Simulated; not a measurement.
Two G0W0 runs on MoSSe/MoSSe (multilayer of trigonal-prismatic sheets).

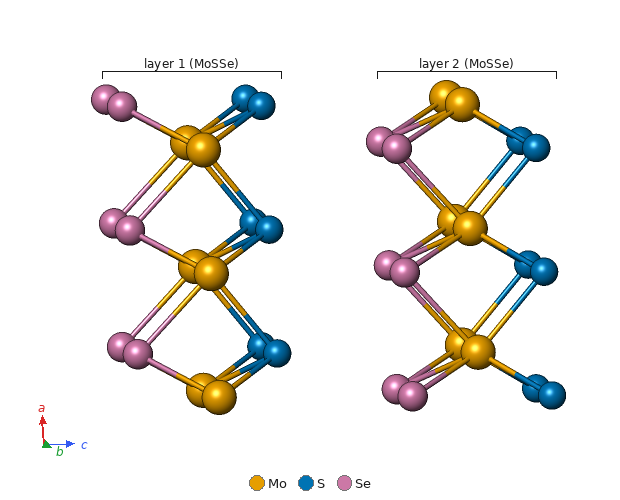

The structure (molybdenum orange, sulfur blue, selenium pink). 3×2×1 cells are drawn.

The cell holds 6 atoms: 2 Mo, 2 S and 2 Se. Its edges and angles: a = 3.214 Å, b = 3.214 Å, c = 42.100 Å, α = 90.0°, β = 90.0°, γ = 120.0°. Regions: layer 1 (MoSSe), 3 atoms (1 Mo, 1 S and 1 Se); layer 2 (MoSSe), 3 atoms (1 Mo, 1 S and 1 Se). Vacuum lies along c.

```xyz
6
Lattice="3.2142 0.0000 0.0000 -1.6071 2.7836 0.0000 0.0000 0.0000 42.1000" Properties=species:S:1:pos:R:3
Mo    0.0000    1.8557   18.0318
S     1.6071    0.9279   19.5650
Se    1.6071    0.9279   16.3226
Mo    1.6071    0.9279   24.2432
S     0.0000    1.8557   25.7774
Se    0.0000    1.8557   22.5346
```

The structure was relaxed with PBE-D3(BJ). The runs that relaxed it are not among those shown.

The first (start PBE, 9×9×1 mesh, 500 empty bands, screening to 70 eV, PAW set soft_1 files; 1 × NVIDIA H100 80GB HBM3 (shared by 6 runs) with 2 threads of AMD EPYC 7R13 (Zen 3), shared host) gave, on its mesh: starting gap 0.88 eV, G0W0 gap 1.44 eV, mean of 1 + 4πα/V (set by the cell height) 4.06, 2.5 min.

The second changes empty bands from 500 to 200 and screening cutoff (eV) from 70.0 to 38. What does it give?

It gave: starting gap 0.88 eV, G0W0 gap 1.40 eV, mean of 1 + 4πα/V (set by the cell height) 4.09, 47 s. The G0W0 gap moves by −0.04 eV, +0.00 eV from the start and −0.04 eV from the correction.

Limits: not at the basis limit; coarse mesh for a sheet; no spin-orbit coupling.

[Paths, hosts, dates, memory and timing lines, banners, echoed tables and standing remarks are left out of the program output.]

[Logs are printed without paths, hosts, clocks, repeated set-up lines and the standing remarks that a program may print on its own settings, such as how far it seeks lower states.]

[Runs of the session that timed out or met a known fault of the program may be left out.]

[Cells called generated may have been cut or substituted from an entry of the Crystallography Open Database or the Materials Project.]

[Hosts, paths, dates, database ids (printed as entryN), source tags and the programs' standing remarks are cut or masked in the printed files.]
